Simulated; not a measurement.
```sh
dft run in.yaml --threads 2 --pin off --events-out ev --progress --plain --max-ram 4352MiB
```

```yaml
crystal:
  periodic: [false, false, false]
  atoms:
    - {symbol: O, position_ang: [0.449706, -0.705842, 1.799277]}
    - {symbol: Ga, position_ang: [0.772336, -0.107434, 0.242277]}
    - {symbol: F, position_ang: [2.361978, -0.392690, -0.630984]}
    - {symbol: H, position_ang: [-0.029973, 0.754895, -0.827230]}
basis:
  gaussian: {orbitals: "def2-TZVPPD.json"}
total_charge: -1
hamiltonian: {xc: pbe0, dispersion: d4}
output: {orbitals: {seedname: orbitals}}
```

Work out the structure from the coordinates.

The species is FGaHO⁻. This geometry has Cs symmetry. All atoms lie on one plane. Coordination: 1 Ga trigonal planar.

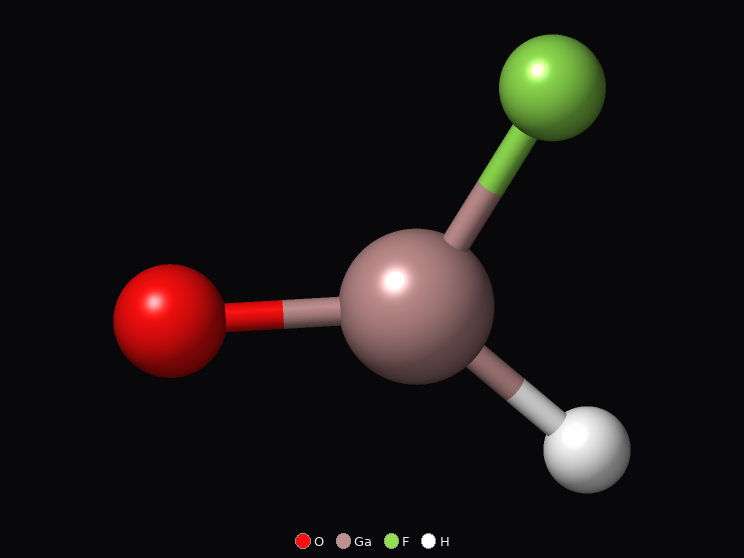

Time and hardware: the PBE0-D4/def2-TZVPPD run behind this (4 atoms in its input) took 2.4 s of wall time on 2 threads of Arm Neoverse V1. The host was shared with other jobs. The program was a development build.
